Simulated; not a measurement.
```yaml
crystal:
  periodic: [false, false, false]
  atoms:
    - {symbol: C, position_ang: [-0.805260, -0.182738, 0.524041]}
    - {symbol: Si, position_ang: [0.552015, 0.109048, -0.358394]}
    - {symbol: F, position_ang: [1.822597, -0.579645, 0.277237]}
    - {symbol: F, position_ang: [0.418651, -0.435378, -1.834379]}
    - {symbol: F, position_ang: [0.937206, 2.020590, -0.483893]}
    - {symbol: H, position_ang: [-1.002163, -1.255206, 0.579489]}
    - {symbol: H, position_ang: [-0.690326, 0.199926, 1.540108]}
    - {symbol: H, position_ang: [-1.669783, 0.303660, 0.067918]}
basis:
  gaussian: {orbitals: def2-TZVPP}
correlation: {method: ccsd_t}
```

Geometry: moved along internal coordinates away from the minimum.

Work out the structure from the coordinates.

It has 8 atoms: 1 carbon, 3 hydrogen, 3 fluorine and 1 silicon (CH3F3Si). As SMILES it reads `C[Si](F)(F)F`. It has no ring. Coordination: 1 C tetrahedral; 1 Si tetrahedral.

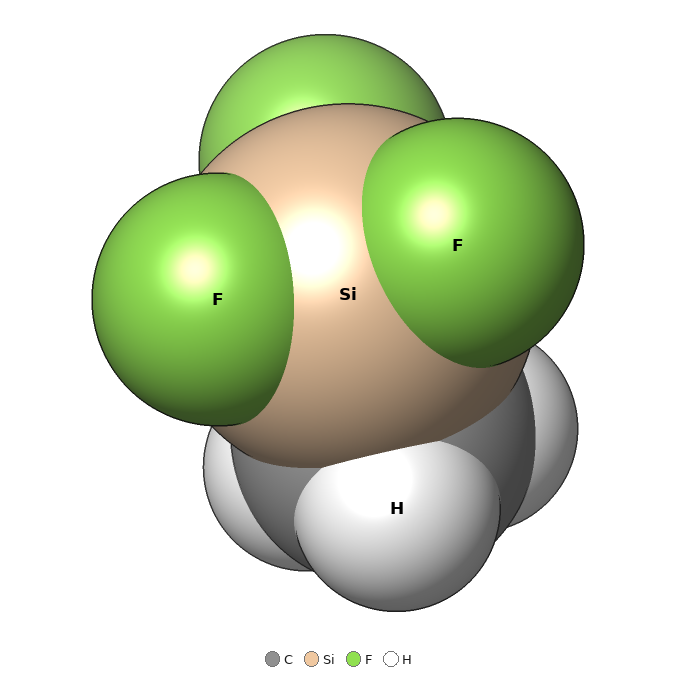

Figure made from data computed with an electronic-structure code.

Cost: the CCSD(T)/def2-TZVPP run behind this (8 atoms in its input) took 65 s (wall time) on 4 threads (processor not recorded). The program was a development build.
